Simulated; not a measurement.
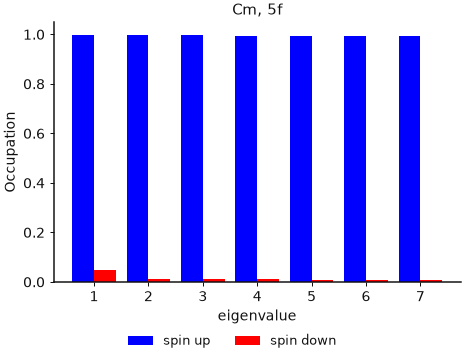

Eigenvalues of the local occupation matrix of the f shell (Löwdin-orthogonalised atomic projectors).

System: CmP, space group P4/mmm (No. 123), 2 atoms in the cell, CsCl type, strain e2 = +0.01, atoms carried along.

```cif
data_structure
_symmetry_space_group_name_H-M 'P4/mmm'
_symmetry_Int_Tables_number 123
_cell_length_a 3.5415
_cell_length_b 3.5415
_cell_length_c 3.5769
_cell_angle_alpha 90.000
_cell_angle_beta 90.000
_cell_angle_gamma 90.000
_cell_volume 44.86
loop_
_atom_site_label
_atom_site_type_symbol
_atom_site_symmetry_multiplicity
_atom_site_Wyckoff_symbol
_atom_site_fract_x
_atom_site_fract_y
_atom_site_fract_z
_atom_site_occupancy
Cm1 Cm 1 a 0.00000 0.00000 0.00000 1
P1 P 1 d 0.50000 0.50000 0.50000 1
```

Computed with an electronic-structure code: DFT PBE+U, scalar-relativistic, plane waves, PAW, Ueff = 4 eV on Cm f, spin-polarised, 8×8×8 k mesh, 420 eV cutoff, Gaussian smearing of 0.05 eV.

Q: What configuration do these occupations show?

A: Counting eigenvalues over 0.6 as filled, Cm has 7 filled f states (f⁷), 7 up and 0 down; the eigenvalues sum to 7.1. The small eigenvalues come from mixing with neighbours' orbitals.

The run may have settled in a state above the lowest, so this need not be the ground state. The structure was built from a prototype or by substitution, so it need not be a known phase. Spin-orbit coupling is left out, which matters for Cm.

Timing: a run of the PBE+U single point behind this (2 atoms in its input) took 11 s on 2 threads of Arm Neoverse V1. Launch command: `dft run input.yaml --threads 2 --pin off --max-ram 3072MiB --backend cpu --events-out ev --progress --plain --runs-dir out`. The host was shared with other jobs. The program was a development build.
